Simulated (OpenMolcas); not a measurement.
# CH3Cl3Sn (methyltin trichloride) at FNO-MP2/def2-SVPD (RICD fitting, core potential, virtual fraction 0.2)

What is the energy change on altering one bond length of CH3Cl3Sn (methyltin trichloride) at FNO-MP2/def2-SVPD (RICD fitting, core potential, virtual fraction 0.2)? 

The results are computed with OpenMolcas 26.06.

**1. Starting point**

CH3Cl3Sn: 8 atoms, total charge 0, spin state singlet. SMILES: `[CH3][Sn]([Cl])([Cl])[Cl]`. The shape comes from GFN2-xTB, which is rough for such elements, and wasn't checked as a minimum.

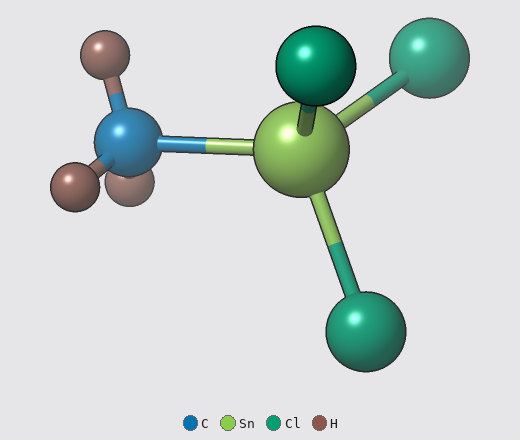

Viewed from a chosen angle; carbon blue, tin green, chlorine teal, hydrogen brown.

**2. The energy at FNO-MP2/def2-SVPD (RICD fitting, core potential, virtual fraction 0.2)**

The input, job.inp:

```
* CH3Cl3Sn FNO-MP2
>>> EXPORT MOLCAS_PRINT=2

&GATEWAY
 BasLib
 $CurrDir
 Coord
 8
 angstrom
 C       -0.927320      -0.282410       0.895650
 Sn       0.631880       0.191100      -0.609250
 Cl       2.527290      -1.136720      -0.374740
 Cl      -0.119110      -0.114450      -2.790060
 Cl       1.354450       2.398940      -0.471490
 H       -1.211660      -1.317430       0.754370
 H       -0.492730      -0.122760       1.874280
 H       -1.762800       0.383740       0.721240
 Basis
 def2-SVPD
 Group
 NoSym
 RICD

&SEWARD

&SCF
 PrOrbitals
 0

&MBPT2
 FNOMP2
 0.2
 DoMP2
 Frozen
 20
```

The basis set def2-SVPD is read from a file made from the Basis Set Exchange's data (not shown).

On the command line:

```
export MOLCAS_MEM=1860
pymolcas job.inp > job.log
```

The log of the run:

```text
--- Start Module: gateway ---

                                              &GATEWAY

                       available to each process: 1.9 GB of memory, 1 thread

 Basis Set     1 Label: C.DEF2-SVPD
 Basis set is read from library:.
 basistype.tbl is not found

 Basis Set     2 Label: SN.DEF2-SVPD
 Basis set is read from library:.
 basistype.tbl is not found

 Basis Set     3 Label: CL.DEF2-SVPD
 Basis set is read from library:.
 basistype.tbl is not found

 Basis Set     4 Label: H.DEF2-SVPD
 Basis set is read from library:.
 basistype.tbl is not found

++    Symmetry information:
      ---------------------

                    Character Table for C1

                             E
                    a        1  x, y, xy, Rz, z, xz, Ry, yz, Rx, I
--

++    Basis set information:
      ----------------------

      Basis set label: C.DEF2-SVPD.........

      Electronic valence basis set:
      ------------------
      Associated Effective Charge   6.000000 au
      Associated Actual Charge      6.000000 au
      Nuclear Model: Point charge

      Shell  nPrim  nBasis  Cartesian Spherical Contaminant
         s       8       4        X
         p       4       2        X
         d       2       2                 X

      Basis set label: SN.DEF2-SVPD....ECP.....

      Electronic valence basis set:
      ------------------
      Associated Effective Charge  22.000000 au
      Associated Actual Charge     50.000000 au
      Nuclear Model: Point charge

      Shell  nPrim  nBasis  Cartesian Spherical Contaminant
         s      11       5        X
         p       7       4        X
         d       7       3                 X

      Pseudo Potential specification:
      =======================================

      Number of Core Electrons:  28

      Potential  nTerms
           H       2
         s-H       4
         p-H       6
         d-H       6

      Effective Core Potential specification:
      =======================================

      Basis set label: CL.DEF2-SVPD.........

      Electronic valence basis set:
      ------------------
      Associated Effective Charge  17.000000 au
      Associated Actual Charge     17.000000 au
      Nuclear Model: Point charge

      Shell  nPrim  nBasis  Cartesian Spherical Contaminant
         s      11       5        X
         p       8       4        X
         d       2       2                 X

      Basis set label: H.DEF2-SVPD.........

      Electronic valence basis set:
      ------------------
      Associated Effective Charge   1.000000 au
      Associated Actual Charge      1.000000 au
      Nuclear Model: Point charge

      Shell  nPrim  nBasis  Cartesian Spherical Contaminant
         s       4       2        X
         p       2       2        X
--

++    Molecular structure info:
      -------------------------

                    ************************************************
                    **** Cartesian Coordinates / bohr, angstrom ****
                    ************************************************

     Center  Label                x              y              z                     x              y              z
        1      C1              -1.752381      -0.533678       1.692533             -0.927320      -0.282410       0.895650
        2      SN2              1.194080       0.361127      -1.151316              0.631880       0.191100      -0.609250
        3      CL3              4.775886      -2.148089      -0.708156              2.527290      -1.136720      -0.374740
[... 4 lines of this table left out ...]
        8      H8              -3.331209       0.725164       1.362946             -1.762800       0.383740       0.721240

                    ***************************************
                    *    InterNuclear Distances / bohr    *
                    ***************************************

               1 C1            2 SN2           3 CL3           4 CL4           5 CL5           6 H6
    1 C1       0.000000
    2 SN2      4.191633        0.000000
    3 CL3      7.140581        4.395667        0.000000
    4 CL4      7.137531        4.396723        7.040907        0.000000
    5 CL5      7.137359        4.397682        7.041812        7.036350        0.000000
    6 H6       2.045864        5.186863        7.388634        7.368432        8.843244        0.000000
    7 H7       2.045862        5.185974        7.369139        8.842571        7.385344        3.379544
    8 H8       2.045973        5.189632        8.847036        7.386663        7.367723        3.379828

               7 H7            8 H8
    7 H7       0.000000
    8 H8       3.379981        0.000000

                    *******************************************
                    *    InterNuclear Distances / angstrom    *
                    *******************************************

               1 C1            2 SN2           3 CL3           4 CL4           5 CL5           6 H6
    1 C1       0.000000
    2 SN2      2.218116        0.000000
    3 CL3      3.778633        2.326087        0.000000
    4 CL4      3.777019        2.326645        3.725888        0.000000
    5 CL5      3.776928        2.327153        3.726366        3.723476        0.000000
    6 H6       1.082624        2.744770        3.909897        3.899206        4.679643        0.000000
    7 H7       1.082623        2.744299        3.899580        4.679287        3.908156        1.788378
    8 H8       1.082683        2.746235        4.681650        3.908854        3.898831        1.788528

               7 H7            8 H8
    7 H7       0.000000
    8 H8       1.788609        0.000000

[... 65 lines left out ...]
      Nuclear repulsion energy =  494.70892883
[... 43 lines left out ...]
++ Convergence information
                                   SCF        iterations: Energy and convergence statistics
[... 18 lines left out ...]
       Convergence after  11 Iterations
[... 3 lines left out ...]
 *                                             SCF/KS-DFT Program, Final results                                             *
 *                                                       Final Results                                                       *
 *****************************************************************************************************************************

::    Total SCF energy                              -1631.1666759034
      One-electron energy                           -3320.1294554269
      Two-electron energy                            1194.2538506954
      Nuclear repulsion energy                        494.7089288281
      Kinetic energy (interpolated)                  1499.8995525520
      Virial theorem                                    1.0875172762
      Total spin, S(S+1)                                0.0000000000
      Total spin, S                                     0.0000000000
      Max non-diagonal density matrix element           0.0000024735
      Max non-diagonal Fock matrix element              0.0000004026

      No orbitals printed

++    Molecular charges:
      ------------------

      Mulliken charges per centre
      ---------------------------

                C1      SN2     CL3     CL4     CL5     H6      H7      H8
      Total    6.2646 19.7835 17.6891 17.6895 17.6895  0.9612  0.9611  0.9615

      N-E     -0.2646  2.2165 -0.6891 -0.6895 -0.6895  0.0388  0.0389  0.0385

      Total electronic charge=   82.000000

      Total            charge=   -0.000000
--

++    Molecular properties:
      ---------------------

      Charge (e):
                      =   -0.0000
      Dipole Moment (debye):
      Origin of the operator (angstrom)=    0.8035    0.2443   -0.7759
                   X= -2.6044E+00               Y= -8.0912E-01               Z=  2.5287E+00           Total=  3.7192E+00
      Quadrupole Moment (debye*angstrom):
      Origin of the operator (angstrom)=    0.8035    0.2443   -0.7759
                  XX= -7.0854E+01              XY=  1.2966E+00              XZ= -4.1288E+00              YY= -7.4743E+01
                  YZ= -1.2604E+00              ZZ= -7.1148E+01
      In traceless form (debye*angstrom)
                  XX=  2.0913E+00              XY=  1.9449E+00              XZ= -6.1932E+00              YY= -3.7421E+00
                  YZ= -1.8907E+00              ZZ=  1.6508E+00
--

--- Stop Module: scf /rc=_RC_ALL_IS_WELL_ ---
--- Module scf spent 7 seconds ---

--- Start Module: mbpt2 ---

                                               &MBPT2

                       available to each process: 1.9 GB of memory, 1 thread

WARNING!
Default frozen orbitals as non valence orbitals is overwritten by user input.
Default values:  16

      Cartesian coordinates in angstrom:
      -----------------------------------------------------
      No.  Label        X            Y            Z
      -----------------------------------------------------
       1   C1        -0.92732000  -0.28241000   0.89565000
       2   SN2        0.63188000   0.19110000  -0.60925000
       3   CL3        2.52729000  -1.13672000  -0.37474000
[... 4 lines of this table left out ...]
       8   H8        -1.76280000   0.38374000   0.72124000
      -----------------------------------------------------
      Nuclear repulsion energy =  494.70892883

      Contents of RUNFILE file:
      -------------------------

      Symmetry species                           1
                                                 a
      Number of basis functions                157
      Frozen occupied orbitals                  20
      Active occupied orbitals                  21
      Active external orbitals                 116
      Deleted external orbitals                  0

      Reference numbers of frozen occupied orbitals according to the original input sequence
      symmetry species 1                        1  2  3  4  5  6  7  8  9 10 11 12 13 14 15 16 17 18 19 20

      Energies of the active occupied orbitals

      symmetry species 1                    -1.423082     -1.423069     -1.415129     -1.412622     -1.412609
                                            -1.104671     -1.077220     -1.076962     -0.971265     -0.664107
                                            -0.615321     -0.615300     -0.528777     -0.528600     -0.515993
                                            -0.481927     -0.481869     -0.467155     -0.467020     -0.463541
                                            -0.438364

      Energies of the active external orbitals

      symmetry species 1                     0.033576      0.075470      0.094438      0.094555      0.100762
                                             0.128981      0.129072      0.134077      0.134221      0.140918
                                             0.161152      0.161154      0.162218      0.174042      0.181168
                                             0.181240      0.206358      0.206464      0.210119      0.237362
[... 18 lines of this table left out ...]
                                             3.373594      3.373757     16.105518     16.107752     16.382829
                                            52.765929

      ********************************************************************************************************
      *                                               Results                                                *
      ********************************************************************************************************

-------------------------------------------------------
 Start FNO-MP2 section
-------------------------------------------------------

 NOs specified:  20% of the total virtual space
 ------------------------------------------------------
    Symm.     Trace     (Full Dmat)     (Partial Dmat)
 ------------------------------------------------------
       1               0.435179E-01      0.340072E-01
 ------------------------------------------------------
   Sum :               0.435179E-01      0.340072E-01
 ------------------------------------------------------

 Secondary orbitals after selection:  23
 Deleted orbitals after selection:    93

 Energies of the active virtual orbitals

 symmetry species 1                          0.113402      0.268784      0.270920      0.305567      0.554423
                                             0.560695      0.609093      0.615902      0.669778      0.679992
                                             0.684752      0.708997      0.769604      0.776017      0.780145
                                             0.785777      0.787927      0.790966      0.809487      0.837035
                                             0.842534      0.976985      1.001734

-------------------------------------------------------
 End FNO-MP2 section
-------------------------------------------------------

       SCF energy                           =    -1631.1666759034 a.u.
       Second-order correlation energy      =       -0.4077243957 a.u.
       ( Opposite-Spin contribution         =       -0.2674748680 )
       ( Same-Spin contribution             =       -0.1022279662 )
       ( Truncation error estimate          =       -0.0380215615 )

       Total energy                         =    -1631.5744002991 a.u.

       Reference weight ( Cref**2 )         =        0.86053

::    Total MBPT2 energy                            -1631.5744002991

       Zeroth-order energy (E0)             =     -436.9128252080 a.u.

       Shanks-type energy S1(E)             =    -1631.5745395458 a.u.

--- Stop Module: mbpt2 /rc=_RC_ALL_IS_WELL_ ---

.##################.
.# Happy landing! #.
.##################.

    Timing: Wall=11.19 User=10.38 System=0.63
```

It took 11 s on 1 thread of Intel Xeon Platinum 8488C (Sapphire Rapids), shared host; peak memory 0.11 GiB.

(Continued in part 2 of 2.)
